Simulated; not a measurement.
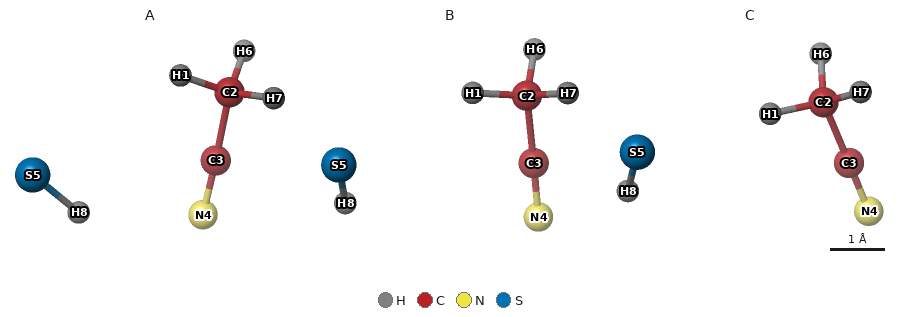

3 geometries from one relaxation of C2H4NS (multiplicity 2), in shuffled order. The picture is a ball-and-stick view, seen at a tilt.

The run was meant to prepare an end point of a later path (reaction) calculation, from a guessed geometry; whether the relaxed structure still is that end point isn't judged here.

Computed with an electronic-structure code, UKS PBE0-D4/def2-SVPD. (collinear spin; force threshold 0.03 eV/Å; at most 50 steps)

### Put them in the order of the run, from the start to the converged end.

C, B, A. They are steps 0, 8, 18, at +0.073 eV, +0.045 eV relative to the last. The atom that moves furthest after the best rigid fit is N4 (1.25 Å). By element the largest moves are N 1.25 Å, H 1.03 Å, C 0.64 Å, S 0.63 Å. Some distances before and after: H1–C2 1.087 → 1.099 Å, S5–H8 1.353 → 1.358 Å. After 17 accepted moves (18 points after the start) the energy has fallen by 0.073 eV. Largest force component: 0.4 eV/Å at the start, 0.0058 eV/Å at the end. The line search rejected the trial step at point 3 of the run, counted from 0. The forces were under the threshold at step 4 (counted from 0), but the run went on from there.

Limits of the set-up: the start holds two separate molecules, 2.7 Å apart at their closest, whose relative position is a soft coordinate.

Time and hardware: the PBE0-D4/def2-SVPD relaxation behind this (8 atoms in its input) took 3.1 min (wall time) on 4 threads of Arm Neoverse N1, with a peak memory of 0.41 GiB. Command: `dft run input.yaml --threads 4 --pin off --max-ram 5120MiB --backend cpu --events-out ev --progress --plain --runs-dir out`. The host was shared, so the time is rough. The program was a development build.
